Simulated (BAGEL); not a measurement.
# CH3BF2S (methylthiodifluoroborane): RI-MP2/def2-SVP (density fitting with qzvpp-jkfit)

Aim: the energy change on altering one bond length of CH3BF2S (methylthiodifluoroborane) at RI-MP2/def2-SVP (density fitting with qzvpp-jkfit), from 2 runs. 

The results are computed with BAGEL 1.2.2.

1 further run of the same task is left out (set aside as unsound or not needed). Runs told in other sessions of the task aren't counted.

**1. The system as given**

CH3BF2S: 8 atoms, total charge 0, spin state singlet. As SMILES, `CSB(F)F`. The coordinates come from a PBE0-D4/def2-TZVP relaxation.

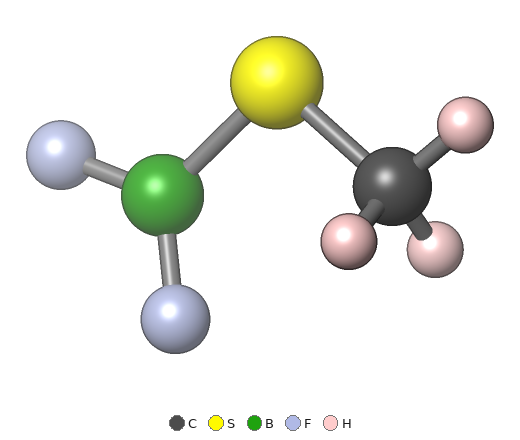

Viewed from a chosen angle; carbon dark grey, sulfur yellow, boron green, fluorine light blue, hydrogen pink.

**2. A single-point energy at RI-MP2/def2-SVP (density fitting with qzvpp-jkfit)**

The input, input.json:

```json
{ "bagel" : [

{
  "title" : "molecule",
  "basis" : "svp",
  "df_basis" : "qzvpp-jkfit",
  "angstrom" : true,
  "geometry" : [
    { "atom" : "C", "xyz" : [   -0.803300,    0.136900,    0.921900 ] },
    { "atom" : "S", "xyz" : [    0.719300,   -0.779600,    0.569900 ] },
    { "atom" : "B", "xyz" : [    1.068100,   -0.245300,   -1.103500 ] },
    { "atom" : "F", "xyz" : [    2.133800,   -0.711800,   -1.727700 ] },
    { "atom" : "F", "xyz" : [    0.295400,    0.609600,   -1.753200 ] },
    { "atom" : "H", "xyz" : [   -0.637500,    1.209000,    0.840300 ] },
    { "atom" : "H", "xyz" : [   -1.080700,   -0.107300,    1.946100 ] },
    { "atom" : "H", "xyz" : [   -1.603000,   -0.168600,    0.250500 ] }
  ]
},
{ "title" : "hf" },
{ "title" : "mp2", "ncore" : 9 }

]}
```

The run is started by

```
BAGEL_NUM_THREADS=1 BAGEL input.json > input.out
```

The program printed:

```text
* using 1 threads per process

  ===============================================================
  ===============================================================

  *** Geometry ***

  { "atom" : "C", "xyz" : [     -1.518017,      0.258704,      1.742139 ] },
  { "atom" : "S", "xyz" : [      1.359280,     -1.473230,      1.076955 ] },
  { "atom" : "B", "xyz" : [      2.018416,     -0.463550,     -2.085313 ] },
  { "atom" : "F", "xyz" : [      4.032298,     -1.345107,     -3.264880 ] },
  { "atom" : "F", "xyz" : [      0.558225,      1.151977,     -3.313068 ] },
  { "atom" : "H", "xyz" : [     -1.204700,      2.284679,      1.587937 ] },
  { "atom" : "H", "xyz" : [     -2.042227,     -0.202768,      3.677596 ] },
  { "atom" : "H", "xyz" : [     -3.029231,     -0.318608,      0.473376 ] },

  Number of auxiliary basis functions:      486

  Since a DF basis is specified, we compute 2- and 3-index integrals:
    o Being stored without compression. Storage requirement is 0.031 GB

  Number of basis functions:       89
  Number of electrons      :       48

    * METHOD: MOLECULE                             0.19

  *** RHF ***

  === Nuclear Repulsion ===
   215.6601556498

      * DIIS with orbital gradients will be used.

  === RHF iteration (svp) ===
      0       -660.32538980          0.01779760           0.06
      1       -660.46669990          0.01077758           0.06
      2       -660.52687869          0.00123365           0.06
      3       -660.52817613          0.00023304           0.06
      4       -660.52821411          0.00006188           0.06
      5       -660.52821793          0.00001741           0.06
      6       -660.52821826          0.00000535           0.06
      7       -660.52821829          0.00000143           0.06
      8       -660.52821829          0.00000050           0.06
      9       -660.52821829          0.00000020           0.06
     10       -660.52821829          0.00000006           0.06
     11       -660.52821829          0.00000002           0.06
     12       -660.52821829          0.00000001           0.06
    * SCF iteration converged.

    * Permanent dipole moment:
           (    0.676924,    -0.254121,    -0.485522) a.u.

    * METHOD: HF                                   0.90

  *** RHF ***

  === Nuclear Repulsion ===
   215.6601556498

      * DIIS with orbital gradients will be used.

  === RHF iteration (svp) ===
      0       -660.52821829          0.00000000           0.06
    * SCF iteration converged.

    * Permanent dipole moment:
           (    0.676924,    -0.254121,    -0.485522) a.u.

  === DF-MP2 calculation ===

    * freezing 9 orbitals
    * 3-index integral transformation done
    * assembly done

      MP2 correlation energy:   -0.7202506719      0.04

      MP2 total energy:       -661.2484689639

    * METHOD: MP2                                  0.17

  ===============================================================
```

It took 1.4 s on 1 thread of Arm Neoverse V2, shared host.

**3. The distorted shape**

The input, input.json:

```json
{ "bagel" : [

{
  "title" : "molecule",
  "basis" : "svp",
  "df_basis" : "qzvpp-jkfit",
  "angstrom" : true,
  "geometry" : [
    { "atom" : "C", "xyz" : [      -2.082164,       0.696711,       1.670954 ] },
    { "atom" : "S", "xyz" : [      -0.559564,      -0.219789,       1.318954 ] },
    { "atom" : "B", "xyz" : [      -0.210764,       0.314511,      -0.354446 ] },
    { "atom" : "F", "xyz" : [       2.133800,      -0.711800,      -1.727700 ] },
    { "atom" : "F", "xyz" : [      -0.983464,       1.169411,      -1.004146 ] },
    { "atom" : "H", "xyz" : [      -1.916364,       1.768811,       1.589354 ] },
    { "atom" : "H", "xyz" : [      -2.359564,       0.452511,       2.695154 ] },
    { "atom" : "H", "xyz" : [      -2.881864,       0.391211,       0.999554 ] }
  ]
},

{ "title" : "hf" },

{ "title" : "mp2", "ncore" : 9 }

]}
```

The run is started by

```
BAGEL_NUM_THREADS=1 BAGEL input.json > input.out
```

The program printed:

```text
* using 1 threads per process

  ===============================================================
  ===============================================================

  *** Geometry ***

  { "atom" : "C", "xyz" : [     -3.934720,      1.316593,      3.157645 ] },
  { "atom" : "S", "xyz" : [     -1.057423,     -0.415341,      2.492462 ] },
  { "atom" : "B", "xyz" : [     -0.398286,      0.594340,     -0.669806 ] },
  { "atom" : "F", "xyz" : [      4.032298,     -1.345107,     -3.264880 ] },
  { "atom" : "F", "xyz" : [     -1.858478,      2.209867,     -1.897561 ] },
  { "atom" : "H", "xyz" : [     -3.621403,      3.342568,      3.003444 ] },
  { "atom" : "H", "xyz" : [     -4.458930,      0.855122,      5.093103 ] },
  { "atom" : "H", "xyz" : [     -5.445934,      0.739282,      1.888883 ] },

  Number of auxiliary basis functions:      486

  Since a DF basis is specified, we compute 2- and 3-index integrals:
    o Being stored without compression. Storage requirement is 0.031 GB

  Number of basis functions:       89
  Number of electrons      :       48

    * METHOD: MOLECULE                             0.19

  *** RHF ***

  === Nuclear Repulsion ===
   186.0253439584

      * DIIS with orbital gradients will be used.

  === RHF iteration (svp) ===
      0       -659.88245701          0.02033321           0.06
      1       -659.48771883          0.03045365           0.06
      2       -660.20963641          0.00521081           0.06
      3       -660.23149623          0.00172454           0.06
      4       -660.23401866          0.00039016           0.06
      5       -660.23432257          0.00017843           0.06
      6       -660.23437937          0.00007327           0.06
      7       -660.23439426          0.00002799           0.06
      8       -660.23439632          0.00001012           0.06
      9       -660.23439651          0.00000694           0.06
     10       -660.23439671          0.00000402           0.06
     11       -660.23439681          0.00000204           0.06
     12       -660.23439684          0.00000082           0.06
     13       -660.23439684          0.00000036           0.06
     14       -660.23439684          0.00000013           0.06
     15       -660.23439684          0.00000005           0.06
     16       -660.23439684          0.00000003           0.06
     17       -660.23439684          0.00000002           0.06
     18       -660.23439684          0.00000001           0.06
    * SCF iteration converged.

    * Permanent dipole moment:
           (    3.372927,    -1.285812,    -2.382405) a.u.

    * METHOD: HF                                   1.33

  *** RHF ***

  === Nuclear Repulsion ===
   186.0253439584

      * DIIS with orbital gradients will be used.

  === RHF iteration (svp) ===
      0       -660.23439684          0.00000001           0.06
    * SCF iteration converged.

    * Permanent dipole moment:
           (    3.372926,    -1.285811,    -2.382405) a.u.

  === DF-MP2 calculation ===

    * freezing 9 orbitals
    * 3-index integral transformation done
    * assembly done

      MP2 correlation energy:   -0.7518230136      0.05

      MP2 total energy:       -660.9862198525

    * METHOD: MP2                                  0.18

  ===============================================================
```

Wall time 1.8 s (1 thread of Arm Neoverse V2, shared host).

**4. What came out**

At RI-MP2/def2-SVP (density fitting with qzvpp-jkfit), 9 core orbitals frozen:

| quantity | value |
| --- | --- |
| first shape: total energy | -661.24847 Eh |
| first shape: correlation energy (9 core orbitals frozen) | -720.3 mEh |
| distorted shape: total energy | -660.98622 Eh |
| distorted shape: correlation energy (9 core orbitals frozen) | -751.8 mEh |
| energy change with the B3–F4 bond stretched from 1.320 to 2.905 Å | 7.136 eV |

**Reading.** With the B3–F4 bond stretched from 1.320 to 2.905 Å the energy rises by 7.14 eV (689 kJ/mol). The first shape isn't relaxed at this level, so the change isn't measured from a minimum. A restricted reference can't describe the breaking bond well at this length.
